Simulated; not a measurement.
EuF2: single-point calculation

System: EuF2 (Fm-3m, 6 atoms in the cell).
Method: DFT PBE+U, scalar-relativistic, plane waves, PAW, Ueff = 6 eV on Eu f, spin-polarised.

It belongs to a series of runs on one base structure; here: coarse mesh, to find the state of the open shells. Figures and captions count atoms from 1; the log counts them from 0 in places.

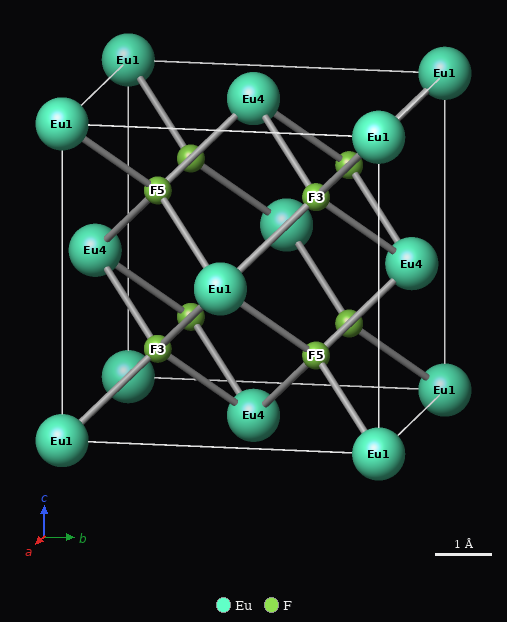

**Figure 1.** The structure (ball-and-stick view of the cell 2 times as large as that of the calculation, set on its symmetry axes, seen slightly off an axis; atoms are numbered from 1 in the order of the input). An atom can appear more than once, as a periodic image. Near neighbours in the periodic cell (some may lie outside the picture): Eu has 8 F at 2.51 Å; F has 4 Eu at 2.51 Å.

### Input file
```yaml
crystal:
  lattice:
    - [0.0, 2.897999016, 2.897999016]
    - [5.795998032, 2.897999016, 2.897999016]
    - [5.795998032, 5.795998032, 0.0]
  atoms:
    - { symbol: Eu, position: [0.0, 0.0, 0.0], spin: 7.0 }
    - { symbol: F, position: [0.25, 0.25, 0.0] }
    - { symbol: F, position: [0.75, 0.75, 0.0] }
    - { symbol: Eu, position: [0.0, 0.0, 0.5], spin: -7.0 }
    - { symbol: F, position: [0.25, 0.25, 0.5] }
    - { symbol: F, position: [0.75, 0.75, 0.5] }
basis:
  ecutwfc: 420
  ecutrho_ratio: 4
kpoints:
  mp_grid: { grid: [4, 4, 4] }
hamiltonian:
  xc: pbe
  hubbard: { sites: [{ species: Eu, l: f, u_eff: 6.0 }] }
scf:
  occupations: { method: gaussian, width: 0.05 }
output:
  forces: true
  stress: true
  eigenvalues: true
  populations: true
  hubbard: { sites: [{ species: Eu, l: f }] }
magnetization:
  spin_polarized: true
```

Machine: 4 threads of Intel Xeon @ 2.50GHz (Skylake/Cascade Lake), 32 GiB of memory available, shared host.

Launch command:
```bash
dft run input.yaml --threads 4 --pin off --max-ram 9216MiB --backend cpu --events-out ev --progress --plain --runs-dir out
```

### Log
```
basis.fft_grid_basis auto: the FFT boxes are laid along the combinations [[1, 0, 0], [0, 1, -1], [-1, 1, 0]] of the cell's own vectors, 4.098, 4.098 and 5.796 Å long. The dense box has 30×30×40 points. Along the cell's own vectors, as sized, it would have 30×48×60, 2.40 times as many. basis.fft_grid_basis: typed keeps the cell's own vectors: state it where this run's energies or levels are differenced outside the engine with another run's, or held beside a run that keeps those vectors.
Eu: projections on atomic orbitals take those of the free atom [Kr 4d10] 4f7 5s2 5p6 5d0 6s2, of charge +0.00 (hamiltonian.pseudopotentials.projection_atoms); the dataset's partial waves leave at most 1.0e-3 of an orbital's norm unspanned inside its sphere
F: projections on atomic orbitals take those of the free atom [He] 2s2 2p5, of charge +0.00 (hamiltonian.pseudopotentials.projection_atoms); the dataset's partial waves leave at most 1.6e-8 of an orbital's norm unspanned inside its sphere
Engine: dft, x86_64-unknown-linux-gnu
Pseudopotentials: kind: paw
Pseudopotential: Eu, paw, valence charge 17, recommended cutoff 420 eV (normal), Eu.paw
Pseudopotential: F, paw, valence charge 7, recommended cutoff 420 eV (normal), F.paw
Functional definition: PBE
  parameter kappa = 0.804
  parameter beta = 0.06672455060314922
  exchange = pbe_x(kappa = kappa, mu = beta*pi^2/3)
  correlation = pbe_c(beta = beta)
Crystal: 6 atoms, lattice volume = 97.354 Å³
Basis set: ecut = 420 eV, 1891 PW (Γ), FFT grids on a1, a2−a3, −a1+a2, exchange–correlation on 60×60×80 points (8 copies of the dense FFT grid, shifted against one another)
Bands: 49, of which v1, the nominal top of the filled ones, is band 31 counted from 1 (30 counted from 0)
Symmetry: 16 space group operations
Space group: P4/mmm (ITA 123), of the structure as read, at distance tolerance 4.6e-5 Å
Magnetic group: BNS 123.350 (UNI 1010), of the structure as read, at distance tolerance 4.6e-5 Å
k-points: 18 of 64
Non-local potential: Eu, projectors of the file, l = 0: 3, l = 1: 2, l = 2: 2, l = 3: 3
Non-local potential: F, projectors of the file, l = 0: 2, l = 1: 2, l = 2: 1
PAW form: soft (Blöchl's): semilocal exchange-correlation on the pseudo side does not see the compensation charge
PAW one-centre angular grid: Eu, 590 points (default); XC on 64 Gauss nodes
PAW one-centre angular grid: F, 110 points (default); XC on 64 Gauss nodes
Initial density: superposition of atomic densities (chi_scale 0.1, normalization cell)
Starting magnetic order: antiferromagnet; a translation exchanges its spin sublattices: spin-degenerate at every k-point
Initial wavefunctions: pseudopotential atomic-orbital guess
Functional: x = pbe(κ = 0.804, μ = 0.2195149727645171), c = pbe(β = 0.06672455060314922)
SCF iter   1: F=—  HF=-20774.770533 eV  |F-HF|=—  |Δ(HF+E_count)|=         —  Δρ=7.02e-2 (↑7.02e-2 ↓7.02e-2)  dr2=1.15e1  dr2_m=1.29e0  M=-0.000 μB ∫|m|=13.869 μB  β_m=0.30  ethr=3.10e-3  ⟨swp⟩=5.1  Hψ=6284  notcnv=0  defer=45
preconditioner: auto → Resta (q_TF=auto, 2.531 Å⁻¹)  ε∞=3.7  [insulator: Δε(μ)=0.483 eV  Ē_g=17.344 eV  σ=0.050 eV  W_gap=1.00  n_scr=28 (ndim 8)  ℏωp=28.7 eV  f_vac=0.000  D(μ)=0.01/eV (n_scr^D=0)  ε∞_Penn≈3.7]
spin=Collinear: Resta preconditioning applied to the charge; magnetization (m = ρ↑ − ρ↓) channel mixes plain (no charge-response kernel on spin).
SCF iter   2: F=—  HF=-20774.645490 eV  |F-HF|=—  |Δ(HF+E_count)|=   1.25e-1  Δρ=3.78e-2 (↑3.78e-2 ↓3.78e-2)  dr2=3.26e0  dr2_m=5.40e-1  M=0.000 μB ∫|m|=13.948 μB  β_m=0.44  ethr=3.10e-3  ⟨swp⟩=3.4  Hψ=4071  notcnv=0
SCF iter   3: F=—  HF=-20776.908549 eV  |F-HF|=—  |Δ(HF+E_count)|=    2.26e0  Δρ=1.48e-2 (↑1.48e-2 ↓1.48e-2)  dr2=5.61e-1  dr2_m=6.75e-2  M=-0.000 μB ∫|m|=14.051 μB  β_m=0.72  ethr=3.10e-3  ⟨swp⟩=4.0  Hψ=4876  notcnv=0  defer=2
SCF iter   4: F=—  HF=-20777.552432 eV  |F-HF|=—  |Δ(HF+E_count)|=   6.44e-1  Δρ=2.67e-3 (↑2.64e-3 ↓2.67e-3)  dr2=3.05e-2  dr2_m=1.63e-3  M=0.000 μB ∫|m|=14.071 μB  β_m=0.86  ethr=9.04e-4  ⟨swp⟩=3.1  Hψ=4127  notcnv=0
SCF iter   5: F=—  HF=-20777.600019 eV  |F-HF|=—  |Δ(HF+E_count)|=   4.76e-2  Δρ=8.88e-4 (↑8.88e-4 ↓8.72e-4)  dr2=5.64e-3  dr2_m=5.13e-6  M=-0.000 μB ∫|m|=14.066 μB  β_m=0.93  ethr=4.92e-5  ⟨swp⟩=2.2  Hψ=3096  notcnv=0
SCF iter   6: F=—  HF=-20777.609847 eV  |F-HF|=—  |Δ(HF+E_count)|=   9.83e-3  Δρ=2.72e-4 (↑2.72e-4 ↓2.50e-4)  dr2=2.35e-4  dr2_m=3.26e-6  M=0.000 μB ∫|m|=14.065 μB  β_m=0.96  ethr=9.10e-6  ⟨swp⟩=3.0  Hψ=3253  notcnv=0
SCF iter   7: F=—  HF=-20777.610633 eV  |F-HF|=—  |Δ(HF+E_count)|=   7.86e-4  Δρ=3.77e-4 (↑2.66e-4 ↓3.77e-4)  dr2=2.40e-4  dr2_m=2.02e-5  M=0.000 μB ∫|m|=14.065 μB  β_m=0.77  ethr=3.79e-7  ⟨swp⟩=2.2  Hψ=3334  notcnv=0
Initial density: handed on by an earlier stage of this run
iter 1 solved again at ethr=4.12e-7 eV; its pass at ethr=1.61e-6 eV (dr2=2.55e-4 eV) is discarded
SCF iter   1: F=—  HF=-20777.610634 eV  |F-HF|=—  |Δ(HF+E_count)|=         —  Δρ=3.75e-4 (↑2.65e-4 ↓3.75e-4)  dr2=2.39e-4  dr2_m=1.94e-5  M=0.000 μB ∫|m|=14.065 μB  ethr=4.12e-7  ⟨swp⟩=3.1  Hψ=11557  notcnv=0
iteration 1: the SCF starts in the orbital order of the open f shells that the search before it chose, by its bands or by converging an SCF in each of two, with that order's moments; no other order was found more than 0.2 meV higher (one found slightly lower counts as degenerate)
preconditioner: auto → Resta (q_TF=auto, 2.531 Å⁻¹)  ε∞=3.9  [insulator: Δε(μ)=2.693 eV  Ē_g=16.852 eV  σ=0.050 eV  W_gap=1.00  n_scr=28 (ndim 8)  ℏωp=28.7 eV  f_vac=0.148  D(μ)=0.00/eV (n_scr^D=0)  ε∞_Penn≈3.9]
spin=Collinear: Resta preconditioning applied to the charge; magnetization (m = ρ↑ − ρ↓) channel mixes plain (no charge-response kernel on spin).
SCF iter   2: F=—  HF=-20777.611055 eV  |F-HF|=—  |Δ(HF+E_count)|=   4.21e-4  Δρ=6.73e-4 (↑5.23e-4 ↓6.73e-4)  dr2=9.14e-4  dr2_m=3.56e-5  M=0.000 μB ∫|m|=14.064 μB  β_m=0.30  ethr=3.85e-7  ⟨swp⟩=2.2  Hψ=3521  notcnv=0
SCF iter   3: F=—  HF=-20777.610750 eV  |F-HF|=—  |Δ(HF+E_count)|=   3.04e-4  Δρ=1.93e-4 (↑1.53e-4 ↓1.93e-4)  dr2=1.01e-4  dr2_m=1.85e-6  M=0.000 μB ∫|m|=14.065 μB  β_m=0.36  ethr=3.85e-7  ⟨swp⟩=2.0  Hψ=3188  notcnv=0
SCF iter   4: F=—  HF=-20777.610720 eV  |F-HF|=—  |Δ(HF+E_count)|=   3.08e-5  Δρ=3.08e-5 (↑3.08e-5 ↓2.59e-5)  dr2=3.87e-6  dr2_m=8.45e-8  M=0.000 μB ∫|m|=14.065 μB  β_m=0.59  ethr=1.62e-7  ⟨swp⟩=2.0  Hψ=2492  notcnv=0
SCF iter   5: F=—  HF=-20777.610719 eV  |F-HF|=—  |Δ(HF+E_count)|=   4.38e-7  Δρ=1.21e-5 (↑9.64e-6 ↓1.21e-5)  dr2=3.01e-7  dr2_m=3.78e-8  M=0.000 μB ∫|m|=14.065 μB  β_m=0.68  ethr=6.25e-9  ⟨swp⟩=2.0  Hψ=2854  notcnv=0
SCF iter   6: F=-20777.610720 eV  HF=-20777.610719 eV  |F-HF|=8.06e-8  |Δ(HF+E_count)|=   3.40e-7  Δρ=4.94e-6 (↑4.24e-6 ↓4.94e-6)  dr2=4.96e-8  dr2_m=7.05e-10  M=0.000 μB ∫|m|=14.065 μB  ethr=1.61e-10  ⟨swp⟩=7.1  Hψ=7255  notcnv=0
SCF 1 converged in 6 iterations: F = -20777.610720 eV  dr2 = 4.96e-8
  greatest PAW one-centre occupation: 1.000 electrons in one spin orbital (limit 2), on the Eu atom at site 0 (counted from 0), in its partial waves of l = 0
SCF converged after 13 iterations (7 of them in the search for the orbital order of the open f shells)
Magnetization: 0.0000 μB (31.0000 up, 31.0000 down)
Absolute magnetization: 14.0664 μB (∫|ρ↑−ρ↓|, with the PAW one-centre terms)
Spin contamination: 7.0099 ħ² per cell (⟨S²⟩ above its minimum at these occupations)
Per-site moments (μB) at R_I (Å): [(6.7656421070926385, 1.035268066799301), (2.2349060234248195e-8, 1.035268066799301), (2.2349060672854634e-8, 1.035268066799301), (-6.765642680378902, 1.035268066799301), (2.2349060881507562e-8, 1.035268066799301), (2.234906044023074e-8, 1.035268066799301)]
Free energy (F): -20777.610720 eV
Harris-Foulkes:  -20777.610719 eV  (|F-HF|=8.06e-8)
Internal energy: -20777.610720 eV  (E = F + TS)
E sigma→0 (E₀):  -20777.610720 eV
Fermi energy:    10.433830 eV
--- Per-component energies (eV) ---
  E_band       = -97.251217
  E_kinetic    = 1529.159827
  E_local      = -6060.541717  (includes V_loc(G=0)·N_el)
  E_nonlocal   = 1263.469906
  E_hartree    = 2376.999461
  E_xc         = -674.601056
  E_vxc        = -816.100604  (∫ρ·V_xc dr)
  E_hubbard    = 0.169847  (on-site DFT+U / exact-exchange correction)
  E_vhub       = -41.736233  (the Hubbard potential's part of the band-sum identity)
  E_paw        = -13590.406958  (= ΣΔE_a)
  E_vpaw       = -725.509961  (= ΣTr[D̂ρ^β])
  E_aug_tail   = 0.008356  (compensation charges beyond the density's cutoff)
  E_ewald      = -5621.868385
  E_smearing   = -0.000000  (= −TS)
  E_closure    = 0.000000  (closes the sum)
  Σ components = -20777.610720   (vs F -20777.610720, Δ=0.00e0)
--- Forces (eV/Å), atoms counted from 1 ---
  atom   1  Eu     0.00000000     0.00000000     0.00000000
  atom   2  F     -0.00000887     0.00000000     0.00000000
  atom   3  F      0.00000887     0.00000000    -0.00000000
  atom   4  Eu     0.00000000    -0.00000000     0.00000000
  atom   5  F      0.00000887     0.00000000     0.00000000
  atom   6  F     -0.00000887     0.00000000    -0.00000000
  max |Σ_I F_I| component: 5.42e-20 eV/Å
--- Stress (GPa, compression-positive) ---
        4.211906      -0.000000       0.000000
       -0.000000       4.221650       0.000000
        0.000000      -0.000000       4.221650
  P = ⅓ Tr σ = 4.2184 GPa (42.184 kbar)
--- Band table (eV; the first three rows and the last of 36) ---
  k-point 0 ↑: bands = ["-29.9104", "-26.7786", "-14.6730", "-14.4744", "-14.2503", "-14.0511", "-8.8523", "-8.8523", "-8.5522", "-6.5430", "-6.5430", "-6.2138", "2.8573", "3.1632", "3.1633", "3.1633", "4.0556", "4.0556", "4.6247", "4.6247", "4.7796", "4.7837", "4.7837", "4.8349", "8.7682", "8.8374", "8.8374", "8.9057", "8.9057", "8.9072", "9.0075", "11.7784", "12.8489", "14.6550", "14.8684", "14.8984", "16.5602", "17.0444", "17.0444", "17.6008", "18.1879", "18.1879", "18.4044", "19.2991", "19.2991", "19.3530", "19.4399", "19.5469", "19.5469"]
  k-point 1 ↑: bands = ["-29.9048", "-26.7702", "-14.5621", "-14.5221", "-14.3679", "-14.1166", "-8.8411", "-8.7458", "-8.6388", "-6.5325", "-6.4712", "-6.3297", "3.1285", "3.3205", "3.3562", "3.5496", "3.8847", "4.1027", "4.3732", "4.3849", "4.6190", "4.6783", "4.7784", "4.8350", "8.7991", "8.8132", "8.8254", "8.8377", "8.8762", "8.9120", "9.0141", "12.7600", "13.1644", "14.5416", "14.9666", "15.2181", "15.9119", "16.1654", "16.9596", "17.2349", "17.6301", "18.0754", "19.1593", "19.3511", "19.3854", "19.4150", "19.4595", "19.5622", "19.6572"]
  k-point 2 ↑: bands = ["-29.8988", "-26.7620", "-14.5459", "-14.5046", "-14.3378", "-14.2956", "-8.8298", "-8.7228", "-8.6436", "-6.5220", "-6.4438", "-6.3992", "3.4835", "3.5658", "3.7815", "3.7839", "3.8441", "3.8502", "4.2237", "4.2315", "4.3477", "4.3738", "4.8078", "4.8973", "8.7374", "8.8137", "8.8286", "8.8340", "8.8427", "8.9195", "9.0219", "13.5167", "13.9763", "14.4769", "14.9617", "15.4014", "15.6240", "15.7636", "16.6829", "16.8788", "17.5389", "17.9810", "18.5663", "18.9971", "19.3687", "19.3817", "19.4612", "19.5313", "19.5742"]
  k-point 17 ↓: bands = ["-29.8884", "-26.7440", "-14.6732", "-14.6732", "-14.2503", "-14.2503", "-8.9384", "-8.6677", "-8.6677", "-6.6846", "-6.3260", "-6.3260", "2.8334", "2.8820", "4.0073", "4.0585", "4.0585", "4.1112", "4.6159", "4.6243", "4.6243", "4.6331", "4.7593", "4.9130", "8.7691", "8.7691", "8.7959", "8.8460", "8.8460", "8.8857", "9.0892", "12.7548", "13.0036", "14.8877", "14.8877", "16.0942", "16.6999", "17.0792", "17.7931", "17.7931", "18.3409", "18.4036", "18.4036", "19.2472", "19.2472", "19.3243", "19.4338", "19.4824", "19.4824"]
Occupation matrices written to [file]
--- Löwdin populations: 6 sites ---
  site symbol       q [e]    m [muB]
     0     Eu     16.1449     7.0059
     1      F      7.4067    -0.0000
     2      F      7.4067    -0.0000
     3     Eu     16.1449    -7.0059
     4      F      7.4067    -0.0000
     5      F      7.4067    -0.0000
  spilling = 0.001343 (of n_electrons = 62.000000)
--- Occupation matrices: 2 shells (run DFT+U table (all-electron-ortho-atomic); ε = 3.28e-4) ---
  Eu0 f_4F: site group Oh (m-3m); on the run's cell D4h (4/mmm)
  Eu0 f_4F up     Tr n = 6.9921  λ = 0.998 0.998 0.998 0.999 1.000 1.000 1.000  [3× z3 0.33 (T1u 1.00) T1u(1.00)/Eu(0.67) | xyz 1.00 (A2u 1.00) A2u(1.00)/B2u(1.00) | 3× z(x2-y2) 0.33 (T2u 1.00) T2u(1.00)/Eu(0.67)]
  Eu0 f_4F dn     Tr n = 0.0205  λ = 0.002 0.002 0.002 0.002 0.002 0.002 0.007  [6× z3 0.17 (T1u 0.50) T1u(0.50)/Eu(0.67) | xyz 1.00 (A2u 1.00) A2u(1.00)/B2u(1.00)]
  Eu3 f_4F: site group Oh (m-3m); on the run's cell D4h (4/mmm)
  Eu3 f_4F up     Tr n = 0.0205  λ = 0.002 0.002 0.002 0.002 0.002 0.002 0.007  [6× z3 0.17 (T1u 0.50) T1u(0.50)/Eu(0.67) | xyz 1.00 (A2u 1.00) A2u(1.00)/B2u(1.00)]
  Eu3 f_4F dn     Tr n = 6.9921  λ = 0.998 0.998 0.998 0.999 1.000 1.000 1.000  [3× z3 0.33 (T1u 1.00) T1u(1.00)/Eu(0.67) | xyz 1.00 (A2u 1.00) A2u(1.00)/B2u(1.00) | 3× z(x2-y2) 0.33 (T2u 1.00) T2u(1.00)/Eu(0.67)]
  Tr n, λ and their labels are of the run-group-symmetrised matrices; stabiliser: 32 of 64 elements of G0×{1,Θ} (closed), max defect 3.5e-8 at τ = 7.0e-5
```

### File populations.tsv
```
# site	symbol	l	j	q_up	q_dn
# orbitals = lowdin
# n_electrons = 62.000000
# spilling = 0.001343
# projection_atom_Eu: [Kr 4d10] 4f7 5s2 5p6 5d0 6s2
# projection_atom_F: [He] 2s2 2p5
0	Eu	0_5S	-	0.967083	0.969192
0	Eu	0_6S	-	0.121774	0.113779
0	Eu	1_5P	-	2.984618	2.978660
0	Eu	2_5D	-	0.508790	0.479034
0	Eu	3_4F	-	6.993137	0.028877
1	F	0_2S	-	0.913087	0.913087
1	F	1_2P	-	2.790272	2.790272
2	F	0_2S	-	0.913087	0.913087
2	F	1_2P	-	2.790272	2.790272
3	Eu	0_5S	-	0.969192	0.967083
3	Eu	0_6S	-	0.113779	0.121774
3	Eu	1_5P	-	2.978660	2.984618
3	Eu	2_5D	-	0.479032	0.508788
3	Eu	3_4F	-	0.028877	6.993137
4	F	0_2S	-	0.913087	0.913087
4	F	1_2P	-	2.790272	2.790272
5	F	0_2S	-	0.913087	0.913087
5	F	1_2P	-	2.790272	2.790272
```

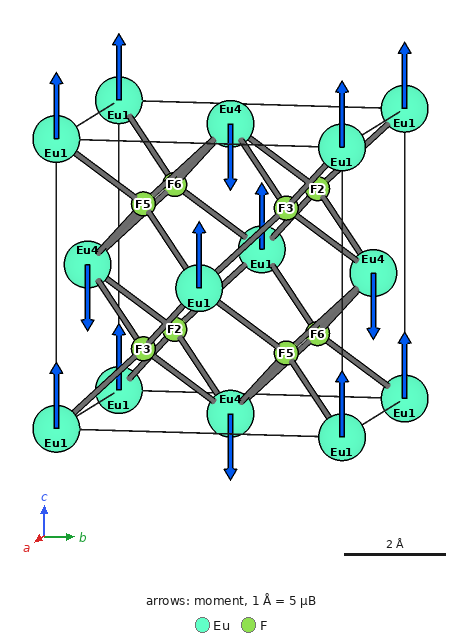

**Figure 2.** Magnetic moments of the sites as blue arrows (ball-and-stick view of the cell 2 times as large as that of the calculation, set on its symmetry axes, seen slightly off an axis; atoms are numbered from 1 in the order of the input); small moments hardly show. The run is collinear, so the axis drawn is arbitrary. Site moments: Eu4 (−6.77 μB); Eu1 (6.77 μB). They are counted near the atoms and needn't add up to the moment of the cell.

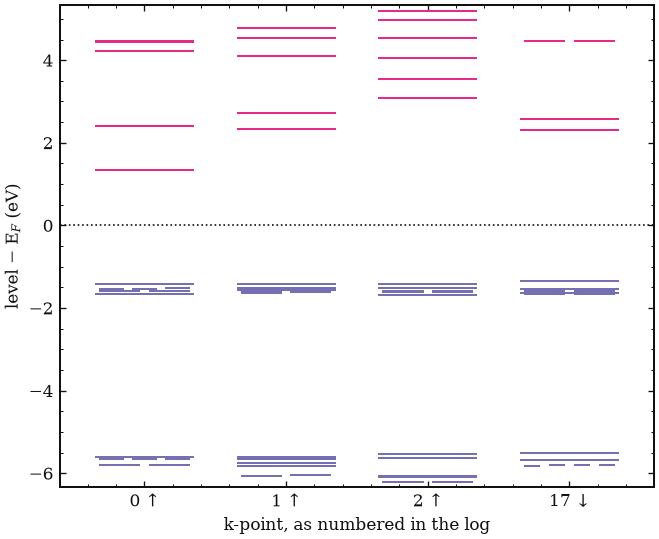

**Figure 3.** Kohn–Sham levels near the Fermi level (dotted) at the few k-points that the log prints; levels within 0.02 eV of each other stand side by side. Among these points the highest filled and lowest empty levels are 2.69 eV apart, which is the gap on the mesh.

### Key numbers

```csv
quantity,value
outcome,converged
space group (tolerance 0.01 Å),Fm-3m (225)
electrons treated,62
free energy,−20777.6107 eV
Fermi energy,10.434 eV
gap on the k-point mesh,2.69 eV
net moment of the cell,0.00 μB
integrated absolute moment,14.07 μB
pressure,4.22 GPa
largest force (length of the vector),under 0.001 eV/Å
wall time,8.2 s (CPU time 28 s)
peak memory,0.58 GiB
```

### Remarks

The program warns: the state was not tested for a lower one. DFT+U on an f shell has many self-consistent states, and spin–orbit coupling is left out here.
